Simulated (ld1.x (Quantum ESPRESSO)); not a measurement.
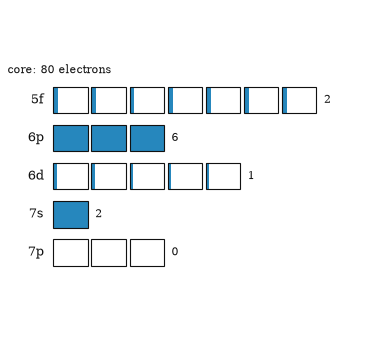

The valence shells of the reference configuration: a box for each of the 2l + 1 orbitals, shaded by the share of the shell that is filled, with the electron count at the right.

**Pseudopotential generation for Pa (part 1 of 2)**

Protactinium (Pa, Z = 91), core [Xe] 4f14 5d10 6s2, reference valence 5f2 6p6 6d1 7s2 7p0, valence charge 11. Level asked for: PAW potential, PW91, fully relativistic, made with ld1.x (Quantum ESPRESSO) 7.5.

## Input file
```
 &input
   title='Pa', zed=91., rel=2, dft='PW91', iswitch=3,
   config='[Rn] 5f2 6d1 7s2 7p0', rel_dist='average',
   nld=7, rlderiv=3.85, eminld=-4.0, emaxld=5.0, deld=0.02
 /
 &inputp
   pseudotype=3, lpaw=.true., tm=.true., lloc=-1, rcloc=1.70,
   nlcc=.true., new_core_ps=.true.,
   which_augfun='PSQ', rmatch_augfun_nc=.true.,
   file_pseudopw='Pa.UPF', file_wfcaegen='ae.wfc', file_wfcncgen='nc.wfc', file_beta='beta', file_chi='chi', file_wfcusgen='us.wfc'
 /
8
7S  1  0   2.00   0.00  3.15  3.55  0.0
7S  1  0   0.00   0.35  3.15  3.55  0.0
6P  2  1   6.00   0.00  2.65  3.05  0.0
7P  3  1   0.00   0.00  2.65  3.05  0.0
6D  3  2   1.00   0.00  2.15  2.70  0.0
6D  3  2   0.00   4.95  2.15  2.70  0.0
5F  4  3   2.00   0.00  1.70  1.90  0.0
5F  4  3   0.00   1.25  1.70  1.90  0.0
 &test
   configts(1)='5f2 6p6 6d1 7s2 7p0'
 /
```

Hardware: 1 CPU thread, shared host.

Run as:
```bash
ld1.x < Pa.in > Pa.out
```

## Output
```
     Program LD1 v.7.5
 classical turning point too close to mesh           7           0          -1
 classical turning point too close to mesh           7           1           1
 classical turning point too close to mesh           7           1          -2
 state nlj           5           3   2.5000000000000000       not converged
 state nlj           5           3   3.5000000000000000       not converged
 state nlj           6           2   1.5000000000000000       not converged
 state nlj           6           2   2.5000000000000000       not converged
 classical turning point too close to mesh           7           1          -2
     --------------------------- All-electron run ----------------------------

     Pa
     dirac relativistic calculation

     atomic number is 91.00
     dft =PW91   lsd =0 sic =0 latt =0  beta=0.20 tr2=1.0E-14
     Exchange-correlation= PW91
                           (   1   4   2   2   0   0   0)
     mesh =1291 r(mesh) = 100.90107 a.u. xmin = -7.00 dx = 0.01250
     1 Ry =  13.60569312 eV, c = 137.03599908

     n l j   nl                  e(Ry)          e(Ha)          e(eV)
     Spin orbit split results
     1 0 0.5 1S 1( 2.00)     -8290.7858     -4145.3929   -112801.8867
     2 0 0.5 2S 1( 2.00)     -1541.8684      -770.9342    -20978.1887
     2 1 0.5 2P 1( 2.00)     -1485.9165      -742.9582    -20216.9235
     2 1 1.5 2P 1( 4.00)     -1219.2308      -609.6154    -16588.4798
     3 0 0.5 3S 1( 2.00)      -387.6648      -193.8324     -5274.4481
     3 1 0.5 3P 1( 2.00)      -362.3186      -181.1593     -4929.5950
     3 1 1.5 3P 1( 4.00)      -301.0502      -150.5251     -4095.9961
     4 0 0.5 4S 1( 2.00)       -98.0068       -49.0034     -1333.4510
     4 1 0.5 4P 1( 2.00)       -86.6418       -43.3209     -1178.8212
     4 1 1.5 4P 1( 4.00)       -70.7588       -35.3794      -962.7229
     3 2 1.5 3D 1( 4.00)      -260.8893      -130.4447     -3549.5804
     3 2 2.5 3D 1( 6.00)      -248.3949      -124.1974     -3379.5843
     5 0 0.5 5S 1( 2.00)       -21.5613       -10.7806      -293.3558
     5 1 0.5 5P 1( 2.00)       -17.1985        -8.5992      -233.9975
     5 1 1.5 5P 1( 4.00)       -13.5012        -6.7506      -183.6932
     4 2 1.5 4D 1( 4.00)       -52.6504       -26.3252      -716.3450
     4 2 2.5 4D 1( 6.00)       -49.7227       -24.8614      -676.5120
     6 0 0.5 6S 1( 2.00)        -3.3434        -1.6717       -45.4889
     5 2 1.5 5D 1( 4.00)        -7.1359        -3.5680       -97.0892
     5 2 2.5 5D 1( 6.00)        -6.5912        -3.2956       -89.6773
     4 3 2.5 4F 1( 6.00)       -25.9479       -12.9739      -353.0389
     4 3 3.5 4F 1( 8.00)       -25.1933       -12.5966      -342.7717
     6 1 0.5 6P 1( 2.00)        -2.0984        -1.0492       -28.5496
     6 1 1.5 6P 1( 4.00)        -1.4980        -0.7490       -20.3818
     5 3 2.5 5F 1( 0.86)        -0.1970        -0.0985        -2.6801
     5 3 3.5 5F 1( 1.14)        -0.1458        -0.0729        -1.9832
     6 2 1.5 6D 1( 0.40)        -0.1982        -0.0991        -2.6963
     6 2 2.5 6D 1( 0.60)        -0.1642        -0.0821        -2.2337
     7 0 0.5 7S 1( 2.00)        -0.3096        -0.1548        -4.2118
     7 1 0.5 7P 1( 0.00)        -0.1194        -0.0597        -1.6249
     7 1 1.5 7P 1( 0.00)        -0.0795        -0.0398        -1.0821
     Averaged results
     1 0     1S 1( 2.00)     -8290.7858     -4145.3929   -112801.8867
     2 0     2S 1( 2.00)     -1541.8684      -770.9342    -20978.1887
     2 1     2P 1( 6.00)     -1308.1260      -654.0630    -17797.9610
     3 0     3S 1( 2.00)      -387.6648      -193.8324     -5274.4481
     3 1     3P 1( 6.00)      -321.4730      -160.7365     -4373.8624
     4 0     4S 1( 2.00)       -98.0068       -49.0034     -1333.4510
     4 1     4P 1( 6.00)       -76.0531       -38.0266     -1034.7557
     3 2     3D 1(10.00)      -253.3927      -126.6963     -3447.5827
     5 0     5S 1( 2.00)       -21.5613       -10.7806      -293.3558
     5 1     5P 1( 6.00)       -14.7336        -7.3668      -200.4613
     4 2     4D 1(10.00)       -50.8938       -25.4469      -692.4452
     6 0     6S 1( 2.00)        -3.3434        -1.6717       -45.4889
     5 2     5D 1(10.00)        -6.8091        -3.4045       -92.6421
     4 3     4F 1(14.00)       -25.5167       -12.7583      -347.1719
     6 1     6P 1( 6.00)        -1.6981        -0.8491       -23.1044
     5 3     5F 1( 2.00)        -0.1677        -0.0839        -2.2819
     6 2     6D 1( 1.00)        -0.1778        -0.0889        -2.4188
     7 0     7S 1( 2.00)        -0.3096        -0.1548        -4.2118
     7 1     7P 1( 0.00)        -0.0928        -0.0464        -1.2630

     final scf error:  8.3E-15 reached in  33 iterations

     Etot =  -54608.537956 Ry,  -27304.268978 Ha, -742987.009328 eV

     Ekin =   66625.521327 Ry,   33312.760663 Ha,  906486.397330 eV
     Encl = -140701.716814 Ry,  -70350.858407 Ha,-1914344.380854 eV
     Eh   =   20410.471129 Ry,   10205.235565 Ha,  277698.606677 eV
     Exc  =    -942.813598 Ry,    -471.406799 Ha,  -12827.632482 eV

     normalization and overlap integrals

     s(1S/1S) =  1.000000  <r> =   0.0139  <r2> =    0.0003  r(max) =   0.0082
     s(2S/2S) =  1.000000  <r> =   0.0574  <r2> =    0.0040  r(max) =   0.0492
     s(2P/2P) =  1.000000  <r> =   0.0466  <r2> =    0.0028  r(max) =   0.0360
     s(2P/2P) =  1.000000  <r> =   0.0567  <r2> =    0.0039  r(max) =   0.0440
     s(3S/3S) =  1.000000  <r> =   0.1495  <r2> =    0.0257  r(max) =   0.1390
     s(3P/3P) =  1.000000  <r> =   0.1406  <r2> =    0.0232  r(max) =   0.1289
     s(3P/3P) =  1.000000  <r> =   0.1588  <r2> =    0.0293  r(max) =   0.1461
     s(4S/4S) =  1.000000  <r> =   0.3256  <r2> =    0.1198  r(max) =   0.3093
     s(4P/4P) =  1.000000  <r> =   0.3242  <r2> =    0.1198  r(max) =   0.3055
     s(4P/4P) =  1.000000  <r> =   0.3605  <r2> =    0.1477  r(max) =   0.3419
     s(3D/3D) =  1.000000  <r> =   0.1370  <r2> =    0.0220  r(max) =   0.1138
     s(3D/3D) =  1.000000  <r> =   0.1424  <r2> =    0.0237  r(max) =   0.1181
     s(5S/5S) =  1.000000  <r> =   0.6825  <r2> =    0.5208  r(max) =   0.6467
     s(5P/5P) =  1.000000  <r> =   0.7116  <r2> =    0.5686  r(max) =   0.6631
     s(5P/5P) =  1.000000  <r> =   0.7909  <r2> =    0.7021  r(max) =   0.7420
     s(4D/4D) =  1.000000  <r> =   0.3579  <r2> =    0.1476  r(max) =   0.3293
     s(4D/4D) =  1.000000  <r> =   0.3688  <r2> =    0.1566  r(max) =   0.3376
     s(6S/6S) =  1.000000  <r> =   1.5119  <r2> =    2.5535  r(max) =   1.3863
     s(5D/5D) =  1.000000  <r> =   0.8914  <r2> =    0.9029  r(max) =   0.7998
     s(5D/5D) =  1.000000  <r> =   0.9199  <r2> =    0.9616  r(max) =   0.8304
     s(4F/4F) =  1.000000  <r> =   0.3597  <r2> =    0.1518  r(max) =   0.2906
     s(4F/4F) =  1.000000  <r> =   0.3651  <r2> =    0.1563  r(max) =   0.2942
     s(6P/6P) =  1.000000  <r> =   1.6966  <r2> =    3.2371  r(max) =   1.5131
     s(6P/6P) =  1.000000  <r> =   1.9367  <r2> =    4.2280  r(max) =   1.7145
     s(5F/5F) =  1.000000  <r> =   1.5910  <r2> =    3.2591  r(max) =   1.1070
     s(5F/5F) =  1.000000  <r> =   1.6593  <r2> =    3.6008  r(max) =   1.1209
     s(6D/6D) =  1.000000  <r> =   3.2171  <r2> =   12.3856  r(max) =   2.4028
     s(6D/6D) =  1.000000  <r> =   3.4359  <r2> =   14.2015  r(max) =   2.5260
     s(7S/7S) =  1.000000  <r> =   4.1307  <r2> =   19.2988  r(max) =   3.5400
     s(7P/7P) =  1.000000  <r> =   5.5186  <r2> =   34.9703  r(max) =   4.4890
     s(7P/7P) =  1.000000  <r> =   6.4636  <r2> =   47.8136  r(max) =   5.2155

     ------------------------ End of All-electron run ------------------------

     --------------------- Generating PAW atomic setup --------------------

      Generating local potential from pseudized AE potential:
      Matching radius rcloc =   1.7000

      Local pseudo, rcloc= 1.715 Estimated cut-off energy=     8.50 Ry

      Computing core charge for nlcc:

       r > 1.27 : true rho core
      Core charge pseudized with two Bessel functions
      Integrated core pseudo-charge :  23.25

     Fully relativistic calculation: |psi|^2

     Wfc 7S LC norm =  0.99996477 SC norm =  0.00003383 missing  0.00000141
     Speed at rcutus      0.357 a.u.,  v/c =  0.002606,  (v/c)^2 =  0.00000679

     Wfc 6P LC norm =  0.99978151 SC norm =  0.00021848 missing  0.00000001
     Speed at rcutus      0.253 a.u.,  v/c =  0.001849,  (v/c)^2 = -0.00000342

     Wfc 6P LC norm =  0.99983173 SC norm =  0.00016818 missing  0.00000010
     Speed at rcutus      0.252 a.u.,  v/c =  0.001841,  (v/c)^2 = -0.00000339

     Wfc 7P LC norm =  0.99998146 SC norm =  0.00001841 missing  0.00000013
     Speed at rcutus      0.308 a.u.,  v/c =  0.002250,  (v/c)^2 =  0.00000506

     Wfc 7P LC norm =  0.99998671 SC norm =  0.00001151 missing  0.00000178
     Speed at rcutus      0.189 a.u.,  v/c =  0.001376,  (v/c)^2 =  0.00000189

     Wfc 6D LC norm =  0.99993892 SC norm =  0.00006107 missing  0.00000002
     Speed at rcutus      0.636 a.u.,  v/c =  0.004639,  (v/c)^2 =  0.00002152

     Wfc 6D LC norm =  0.99994656 SC norm =  0.00005114 missing  0.00000231
     Speed at rcutus      0.628 a.u.,  v/c =  0.004581,  (v/c)^2 =  0.00002099

     Wfc 5F LC norm =  0.99974022 SC norm =  0.00025978 missing  0.00000000
     Speed at rcutus      1.046 a.u.,  v/c =  0.007635,  (v/c)^2 =  0.00005830

     Wfc 5F LC norm =  0.99975495 SC norm =  0.00024469 missing  0.00000036
     Speed at rcutus      1.068 a.u.,  v/c =  0.007792,  (v/c)^2 =  0.00006071
      Wfc-us  7S rcutus= 3.540  Estimated cut-off energy=     9.84 Ry
      Wfc-us  7S rcutus= 3.540  Estimated cut-off energy=     4.60 Ry
      Wfc-us  6P rcutus= 3.047  Estimated cut-off energy=     9.53 Ry
      Wfc-us  6P rcutus= 3.047  Estimated cut-off energy=     9.26 Ry
      Wfc-us  7P rcutus= 3.047  Estimated cut-off energy=    17.77 Ry
      Wfc-us  7P rcutus= 3.047  Estimated cut-off energy=    17.06 Ry
      Wfc-us  6D rcutus= 2.689  Estimated cut-off energy=    15.53 Ry
      Wfc-us  6D rcutus= 2.689  Estimated cut-off energy=    15.43 Ry
      Wfc-us  6D rcutus= 2.689  Estimated cut-off energy=    15.10 Ry
      Wfc-us  6D rcutus= 2.689  Estimated cut-off energy=    14.70 Ry
      Wfc-us  5F rcutus= 1.895  Estimated cut-off energy=    43.96 Ry
      Wfc-us  5F rcutus= 1.895  Estimated cut-off energy=    43.86 Ry
      Wfc-us  5F rcutus= 1.895  Estimated cut-off energy=    65.00 Ry
      Wfc-us  5F rcutus= 1.895  Estimated cut-off energy=    62.60 Ry

     Required augmentation: PSQ   radius:    3.550000
      Problem with multipole  5  1:  9  2 l3=  3     -0.0000100

     Q pseudized with Bessel functions
     Expected ecutrho=     205.1673 due to l1=  3   l2=  3

     Estimated PAW energy = -987.204908 Ryd

     The PAW screened D coefficients
    10.52429    -1.94523     0.00000     0.00000     0.00000     0.00000
     0.00000     0.00000     0.00000     0.00000     0.00000     0.00000
     0.00000     0.00000
    -1.94523     0.72798     0.00000     0.00000     0.00000     0.00000
     0.00000     0.00000     0.00000     0.00000     0.00000     0.00000
     0.00000     0.00000
     0.00000     0.00000     0.36193     0.00000     2.06445     0.00000
     0.00000     0.00000     0.00000     0.00000     0.00000     0.00000
     0.00000     0.00000
     0.00000     0.00000     0.00000     1.61825     0.00000     1.43515
     0.00000     0.00000     0.00000     0.00000     0.00000     0.00000
     0.00000     0.00000
     0.00000     0.00000     2.06445     0.00000     2.13540     0.00000
     0.00000     0.00000     0.00000     0.00000     0.00000     0.00000
     0.00000     0.00000
     0.00000     0.00000     0.00000     1.43515     0.00000     0.86637
     0.00000     0.00000     0.00000     0.00000     0.00000     0.00000
     0.00000     0.00000
     0.00000     0.00000     0.00000     0.00000     0.00000     0.00000
     0.45540     0.00000     0.40212     0.00000     0.00000     0.00000
     0.00000     0.00000
     0.00000     0.00000     0.00000     0.00000     0.00000     0.00000
     0.00000     0.40741     0.00000     0.41818     0.00000     0.00000
     0.00000     0.00000
     0.00000     0.00000     0.00000     0.00000     0.00000     0.00000
     0.40212     0.00000     0.85546     0.00000     0.00000     0.00000
     0.00000     0.00000
     0.00000     0.00000     0.00000     0.00000     0.00000     0.00000
     0.00000     0.41818     0.00000     0.91000     0.00000     0.00000
     0.00000     0.00000
     0.00000     0.00000     0.00000     0.00000     0.00000     0.00000
     0.00000     0.00000     0.00000     0.00000    -0.88390     0.00000
    -0.51772     0.00000
     0.00000     0.00000     0.00000     0.00000     0.00000     0.00000
     0.00000     0.00000     0.00000     0.00000     0.00000    -0.81816
     0.00000    -0.47691
     0.00000     0.00000     0.00000     0.00000     0.00000     0.00000
     0.00000     0.00000     0.00000     0.00000    -0.51772     0.00000
    -0.43071     0.00000
     0.00000     0.00000     0.00000     0.00000     0.00000     0.00000
     0.00000     0.00000     0.00000     0.00000     0.00000    -0.47691
     0.00000    -0.33784

     The PAW descreened D coefficients (US)
    -0.50218     0.82273     0.00000     0.00000     0.00000     0.00000
     0.00000     0.00000     0.00000     0.00000     0.00000     0.00000
     0.00000     0.00000
     0.82273     0.55062     0.00000     0.00000     0.00000     0.00000
     0.00000     0.00000     0.00000     0.00000     0.00000     0.00000
     0.00000     0.00000
     0.00000     0.00000     3.67490     0.00000    -0.05733     0.00000
     0.00000     0.00000     0.00000     0.00000     0.00000     0.00000
     0.00000     0.00000
     0.00000     0.00000     0.00000     2.56965     0.00000     0.00934
     0.00000     0.00000     0.00000     0.00000     0.00000     0.00000
     0.00000     0.00000
     0.00000     0.00000    -0.05733     0.00000    -2.58638     0.00000
     0.00000     0.00000     0.00000     0.00000     0.00000     0.00000
     0.00000     0.00000
     0.00000     0.00000     0.00000     0.00934     0.00000    -0.77291
     0.00000     0.00000     0.00000     0.00000     0.00000     0.00000
     0.00000     0.00000
     0.00000     0.00000     0.00000     0.00000     0.00000     0.00000
     0.38008     0.00000     0.17592     0.00000     0.00000     0.00000
     0.00000     0.00000
     0.00000     0.00000     0.00000     0.00000     0.00000     0.00000
     0.00000     0.38114     0.00000     0.13671     0.00000     0.00000
     0.00000     0.00000
     0.00000     0.00000     0.00000     0.00000     0.00000     0.00000
     0.17592     0.00000     4.17579     0.00000     0.00000     0.00000
     0.00000     0.00000
     0.00000     0.00000     0.00000     0.00000     0.00000     0.00000
     0.00000     0.13671     0.00000     1.59519     0.00000     0.00000
     0.00000     0.00000
     0.00000     0.00000     0.00000     0.00000     0.00000     0.00000
     0.00000     0.00000     0.00000     0.00000     8.32943     0.00000
     3.02298     0.00000
     0.00000     0.00000     0.00000     0.00000     0.00000     0.00000
     0.00000     0.00000     0.00000     0.00000     0.00000     4.07755
     0.00000     2.92441
     0.00000     0.00000     0.00000     0.00000     0.00000     0.00000
     0.00000     0.00000     0.00000     0.00000     3.02298     0.00000
     1.81344     0.00000
     0.00000     0.00000     0.00000     0.00000     0.00000     0.00000
     0.00000     0.00000     0.00000     0.00000     0.00000     2.92441
     0.00000     1.99381

     ------------------- End of pseudopotential generation -------------------

 classical turning point too close to mesh           7           0          -1
 classical turning point too close to mesh           7           1           1
 classical turning point too close to mesh           7           1          -2
 state nlj           5           3   2.5000000000000000       not converged
 state nlj           5           3   3.5000000000000000       not converged
 state nlj           6           2   1.5000000000000000       not converged
 state nlj           6           2   2.5000000000000000       not converged
 classical turning point too close to mesh           7           1          -2
```

(Continued in part 2.) Outcome of the run: ended with an error.

The run behind this lasted 2.8 s of wall time on one thread (processor not recorded).
